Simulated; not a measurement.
Band-structure calculation, with input and output: TaP2S2

The run: band-structure calculation of TaP2S2 (5 atoms in the cell). Method and program: DFT LDA, scalar-relativistic, plane waves, PAW, no spin polarisation.

The structure was made by a generator, so it may or may not be a known phase. Figures and captions count atoms from 1; the log counts them from 0 in places.

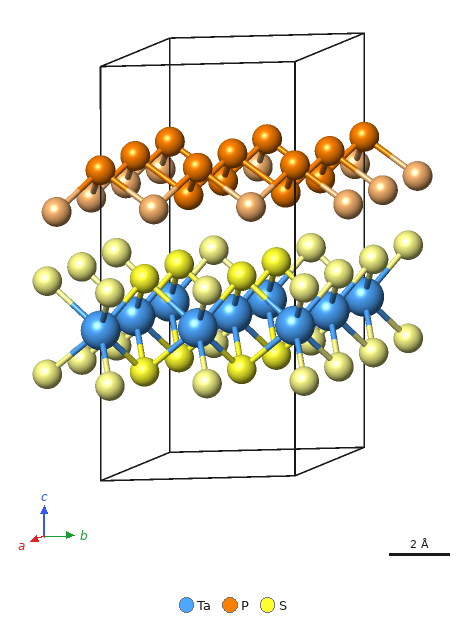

Figure 1. The structure as given in the input (ball-and-stick view of the 2 × 2 repeat of the cell, with the vacuum cut short, seen slightly off an axis; neighbours outside the cell are drawn fainter). An atom can appear more than once, as a periodic image.

### Key numbers

| quantity | value |
| --- | --- |
| outcome | converged |
| electrons treated | 35 |
| free energy | −12876.7477 eV |
| Fermi energy | −5.940 eV |
| gap on the k-point mesh | none (metallic) |
| largest force (length of the vector) | 0.506 eV/Å |
| hardware | 1 thread of Arm Neoverse N1, 60 GiB of memory available, shared host |
| wall time | 3.7 min |
| peak memory | 0.59 GiB |

### Notes

Spin–orbit coupling is left out, which matters for Ta. The cell holds an odd number of electrons but the run has no spin polarisation.

### The input
```yaml
crystal:
  lattice:
    - [3.2925122202, -1.405e-07, 0.0]
    - [-1.6462559885, 2.8513992952, 0.0]
    - [0.0, 0.0, 38.42127656]
  atoms:
    - { symbol: Ta, position: [0.0, 0.0, 0.2357630753] }
    - { symbol: P, position: [0.3333333333, 0.6666666667, 0.3450249986] }
    - { symbol: P, position: [0.0, 0.0, 0.3768548078] }
    - { symbol: S, position: [0.6666666667, 0.3333333333, 0.1944273926] }
    - { symbol: S, position: [0.6666666667, 0.3333333333, 0.2764223712] }
  periodic: [true, true, false]
basis:
  ecutwfc: 420
kpoints:
  mp_grid: { grid: [12, 12, 1] }
  band_path:
    path:
      - [0.0, 0.0, 0.0]
      - [0.5, 0.0, 0.0]
      - [0.33333333, 0.33333333, 0.0]
      - [0.0, 0.0, 0.0]
    npoints: 14
hamiltonian:
  xc: lda
scf:
  occupations: { method: gaussian, width: 0.1 }
  n_extra_bands: 12
output:
  forces: true
  stress: true
  eigenvalues: true
  populations: true
  dos: { projected: true, de: 0.02, nscf_kmesh: { grid: [15, 15, 1] } }
  bader: true
```

Launch command:
```bash
dft run input.yaml --threads 1 --pin off --max-ram 2560MiB --backend cpu --events-out ev --progress --plain --runs-dir out
```

### What the program printed
```
scf.n_extra_bands = 12 over 18 filled bands (N_el = 35.0): the run solves 30 bands
Engine: dft, aarch64-unknown-linux-gnu
Pseudopotentials: kind: paw
Pseudopotential: Ta, paw, valence charge 13, recommended cutoff 420 eV (normal), Ta.paw
Pseudopotential: P, paw, valence charge 5, recommended cutoff 420 eV (normal), P.paw
Pseudopotential: S, paw, valence charge 6, recommended cutoff 420 eV (normal), S.paw
Functional definition: SPW92
  exchange = slater_x
  correlation = pw_c
Crystal: 5 atoms, lattice volume = 360.709 Å³
Basis set: ecut = 420 eV, 7149 PW (Γ)
Bands: 30, of which v1, the nominal top of the filled ones, is band 18 counted from 1 (17 counted from 0)
Symmetry: 6 space group operations
Space group: P3m1 (ITA 156), of the structure as read, at distance tolerance 7.1e-5 Å
k-points: 19 of 144 (time reversal used)
Non-local potential: Ta, projectors of the file, l = 0: 3, l = 1: 2, l = 2: 2, l = 3: 1
Non-local potential: P, projectors of the file, l = 0: 2, l = 1: 2, l = 2: 2
Non-local potential: S, projectors of the file, l = 0: 2, l = 1: 2, l = 2: 2
PAW form: soft (Blöchl's): semilocal exchange-correlation on the pseudo side does not see the compensation charge
PAW frozen core: Ta, regenerated for the run's functional, and the local potential with it (the file was generated under x = pbe(κ = 0.804, μ = 0.2195149727645171), c = pbe(β = 0.06672455060314922))
PAW frozen core: P, regenerated for the run's functional, and the local potential with it (the file was generated under x = pbe(κ = 0.804, μ = 0.2195149727645171), c = pbe(β = 0.06672455060314922))
PAW frozen core: S, regenerated for the run's functional, and the local potential with it (the file was generated under x = pbe(κ = 0.804, μ = 0.2195149727645171), c = pbe(β = 0.06672455060314922))
PAW one-centre angular grid: Ta, 590 points (default); XC on 64 Gauss nodes
PAW one-centre angular grid: P, 110 points (default); XC on 64 Gauss nodes
PAW one-centre angular grid: S, 110 points (default); XC on 64 Gauss nodes
Initial density: superposition of atomic densities (neutral atoms: chi_scale 0, normalization atom), corrected by the library's trained network
Initial wavefunctions: pseudopotential atomic-orbital guess
Functional: x = slater, c = lda
SCF iter   1: F=—  HF=-12876.754967 eV  |F-HF|=—  |Δ(HF+E_count)|=         —  Δρ=3.39e-3  dr2=8.00e-2  ethr=1.77e-3  ⟨swp⟩=14.9  Hψ=5468  notcnv=0  defer=26
preconditioner: auto → LDOS  [insulator: Δε(μ)=0.116 eV  Ē_g=10.416 eV  σ=0.100 eV  W_gap=0.51  n_scr=22 (ndim 8)  ℏωp=10.2 eV  f_vac=0.715  D(μ)=1.96/eV (n_scr^D=12)  ε∞_Penn≈2.0  β→1.0]
SCF iter   2: F=—  HF=-12876.758394 eV  |F-HF|=—  |Δ(HF+E_count)|=   3.43e-3  Δρ=1.79e-3  dr2=9.14e-2  ethr=2.28e-4  ⟨swp⟩=3.6  Hψ=1360  notcnv=0  defer=85
SCF iter   3: F=—  HF=-12876.748800 eV  |F-HF|=—  |Δ(HF+E_count)|=   9.59e-3  Δρ=7.01e-4  dr2=9.60e-3  ethr=2.28e-4  ⟨swp⟩=3.0  Hψ=830  notcnv=0  defer=85
SCF iter   4: F=—  HF=-12876.747711 eV  |F-HF|=—  |Δ(HF+E_count)|=   1.09e-3  Δρ=1.92e-4  dr2=2.26e-4  ethr=2.74e-5  ⟨swp⟩=2.6  Hψ=730  notcnv=0  defer=85
SCF iter   5: F=—  HF=-12876.747736 eV  |F-HF|=—  |Δ(HF+E_count)|=   2.56e-5  Δρ=5.37e-5  dr2=1.04e-5  ethr=6.47e-7  ⟨swp⟩=3.3  Hψ=1002  notcnv=0  defer=85
SCF iter   6: F=—  HF=-12876.747670 eV  |F-HF|=—  |Δ(HF+E_count)|=   6.65e-5  Δρ=1.59e-5  dr2=1.73e-6  ethr=2.97e-8  ⟨swp⟩=3.5  Hψ=1143  notcnv=0  defer=78
SCF iter   7: F=—  HF=-12876.747671 eV  |F-HF|=—  |Δ(HF+E_count)|=   1.08e-6  Δρ=4.91e-6  dr2=1.21e-7  ethr=4.96e-9  ⟨swp⟩=3.1  Hψ=866  notcnv=0  defer=78
SCF iter   8: F=-12876.747671 eV  HF=-12876.747671 eV  |F-HF|=1.02e-8  |Δ(HF+E_count)|=   9.42e-8  Δρ=1.30e-6  dr2=4.49e-9  ethr=2.86e-10  ⟨swp⟩=22.2  Hψ=4631  notcnv=0
SCF 1 converged in 8 iterations: F = -12876.747671 eV  dr2 = 4.49e-9
  greatest PAW one-centre occupation: 1.000 electrons in one spin orbital (limit 2), on the Ta atom at site 0 (counted from 0), in its partial waves of l = 0
```

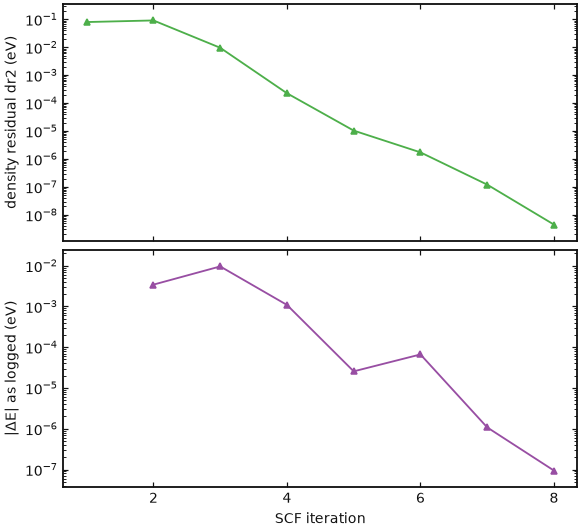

Figure 2. Convergence of the self-consistent field: density residual dr2 and size of the energy change against the SCF iteration. The residual falls almost steadily, with no more than small rises.

```
NSCF: frozen V_eff on 43 k-points
NSCF: frozen V_eff on 27 k-points
SCF converged after 8 iterations
Free energy (F): -12876.747671 eV
Harris-Foulkes:  -12876.747671 eV  (|F-HF|=1.02e-8)
Internal energy: -12876.737851 eV  (E = F + TS)
E sigma→0 (E₀):  -12876.742761 eV
Entropy (-TS):   -0.009820 eV (-1.964 meV/atom)
Fermi energy:    -5.939977 eV
--- Per-component energies (eV) ---
  E_band       = -697.895246
  E_kinetic    = 721.393137
  E_local      = -81937.878682  (includes V_loc(G=0)·N_el)
  E_nonlocal   = 149.623416
  E_hartree    = 40507.986295
  E_xc         = -531.502186
  E_vxc        = -501.046914  (∫ρ·V_xc dr)
  E_paw        = -10366.664018  (= ΣΔE_a)
  E_vpaw       = -145.959920  (= ΣTr[D̂ρ^β])
  E_aug_tail   = 0.000162  (compensation charges beyond the density's cutoff)
  E_ewald      = 38579.504024
  E_core_change = 0.800001  (= ΣΔE_core)
  E_smearing   = -0.009820  (= −TS)
  E_closure    = 0.000000  (closes the sum)
  Σ components = -12876.747671   (vs F -12876.747671, Δ=0.00e0)
--- Forces (eV/Å), atoms counted from 1 ---
  atom   1  Ta     0.00000000     0.00000000    -0.03140157
  atom   2  P      0.00000000     0.00000000     0.11209389
  atom   3  P     -0.00000000    -0.00000000    -0.18023856
  atom   4  S      0.00000000    -0.00000000     0.50583864
  atom   5  S      0.00000000     0.00000000    -0.40726294
  max |Σ_I F_I| component: 9.71e-4 eV/Å
--- 2D stress c σ (N/m, compression-positive) ---
       -3.463399      -0.000000       0.000000
        0.000000      -3.463399       0.000000
        0.000000       0.000000       0.000000
  P = ½ c Tr σ = -3.4634 N/m
--- Band table (eV; the first three rows and the last of 19) ---
  k-point 0: bands = ["-73.7347", "-40.2656", "-40.1388", "-40.1388", "-20.8646", "-20.0446", "-18.4853", "-13.3414", "-11.4757", "-8.3137", "-8.3137", "-8.1145", "-7.1313", "-7.1313", "-6.9635", "-6.9635", "-6.2066", "-4.6489", "-3.1652", "-3.0421", "-3.0421", "-2.5838", "-2.5838", "-2.5587", "-2.5587", "-1.1745 (-1.1746°)", "-0.8307 (-0.8339°)", "0.0564", "0.1259", "0.9284"]
  k-point 1: bands = ["-73.7336", "-40.2611", "-40.1625", "-40.1442", "-20.7543", "-19.9431", "-18.4492", "-13.2607", "-11.3655", "-8.6377", "-8.2572", "-8.2305", "-7.8305", "-7.3039", "-7.2153", "-7.1931", "-6.1591", "-4.8242", "-3.2718", "-2.8316", "-2.7389", "-2.6785", "-2.5476", "-2.3433", "-2.2361 (-2.2361°)", "-0.8353 (-0.8367°)", "-0.5821 (-0.5841°)", "0.2128", "0.2561", "1.0653"]
  k-point 2: bands = ["-73.7306", "-40.2489", "-40.2267", "-40.1590", "-20.4264", "-19.6555", "-18.3466", "-13.0603", "-11.0925", "-9.4772", "-9.3047", "-8.6060", "-8.0594", "-7.7269", "-7.6130", "-7.3682", "-6.1606", "-5.3496", "-3.8588", "-2.8563", "-2.8329", "-2.5318", "-2.0973", "-1.7710 (-1.7710°)", "-1.1784 (-1.1784°)", "-0.3847 (-0.3869°)", "0.2547", "0.5775", "0.8142", "1.2578"]
  k-point 18: bands = ["-73.7161", "-40.3976", "-40.3584", "-40.1900", "-18.1017", "-17.6411", "-16.4154", "-16.3701", "-12.1639", "-11.1261", "-10.7661", "-9.9840", "-9.5601", "-8.8958", "-8.3864", "-8.2686", "-7.9379", "-5.2243", "-4.3292", "-3.4391", "-2.1458", "-1.5256", "-1.1570", "-0.7778", "0.0514", "1.3340", "1.7418", "1.7774", "2.6379", "2.7543"]
  ° read free of the cell's end (the report's vacuum.weakly_bound_levels)
--- Löwdin populations: 5 sites ---
  site symbol       q [e]
     0     Ta     12.5018
     1      P      4.8842
     2      P      4.9249
     3      S      6.1579
     4      S      6.1626
  spilling = 0.010528 (of n_electrons = 35.000000)
--- Bader charges: 5 sites ---
  site symbol  charge [e]  shift [e]
     0     Ta      1.6218     0.0058
     1      P      0.0642     0.0000
     2      P     -0.0098     0.0000
     3      S     -0.8170     0.0029
     4      S     -0.8592     0.0029
  estimated error of the sums over rays = 8.4e-4 e
```

### File bader_charges.tsv
```
# site	symbol	x_ang	y_ang	z_ang	partial_charge_e	electrons	volume_ang3	relative_density_drop	shared_charge_e	partial_wave_shift_e
# quadrature_error_electrons = 8.4e-4
0	Ta	0.0000	0.0000	9.0583	1.62180	71.37820	13.13	-	1.62180	0.00581
1	P	0.0000	1.9009	13.2563	0.06422	14.93578	18.15	-	0.06422	0.00005
2	P	0.0000	0.0000	14.4792	-0.00981	15.00981	24.23	-	-0.00981	0.00005
3	S	1.6463	0.9505	7.4701	-0.81699	16.81699	25.34	-	-0.81699	0.00290
4	S	1.6463	0.9505	10.6205	-0.85923	16.85923	20.48	-	-0.85923	0.00291
```

### File populations.tsv
```
# site	symbol	l	j	q
# orbitals = lowdin
# n_electrons = 35.000000
# spilling = 0.010528
0	Ta	0_5S	-	1.972777
0	Ta	0_6S	-	0.610799
0	Ta	1_5P	-	5.994850
0	Ta	2_5D	-	3.923406
1	P	0_3S	-	1.692295
1	P	1_3P	-	3.191928
2	P	0_3S	-	1.683075
2	P	1_3P	-	3.241873
3	S	0_3S	-	1.765541
3	S	1_3P	-	4.392361
4	S	0_3S	-	1.745835
4	S	1_3P	-	4.416766
```

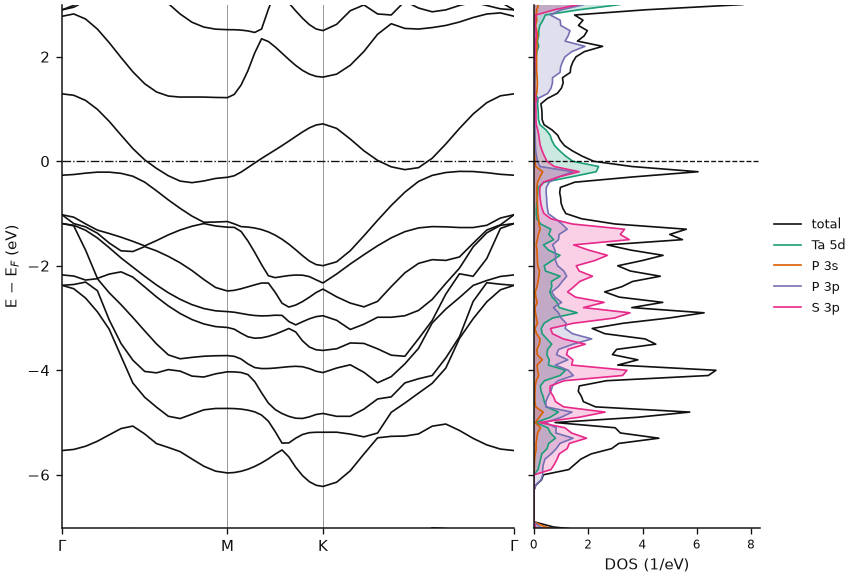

Figure 3. Band structure along Γ–M–K–Γ and density of states (projected on Löwdin-orthogonalised atomic shells), with energies from the Fermi level. Bands cross the Fermi level: a metal at this level of theory.

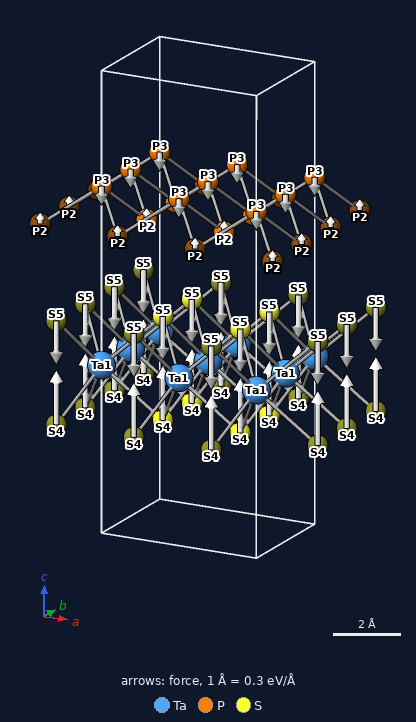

Figure 4. Forces on the atoms as white arrows (ball-and-stick view of the 2 × 2 repeat of the cell, with the vacuum cut short, seen slightly off an axis; neighbours outside the cell are drawn fainter; atoms are numbered from 1 in the order of the input); the smallest are left out. The largest act on S4 (0.51 eV/Å); S5 (0.41 eV/Å); P3 (0.18 eV/Å). The geometry is not a stationary point of this energy.
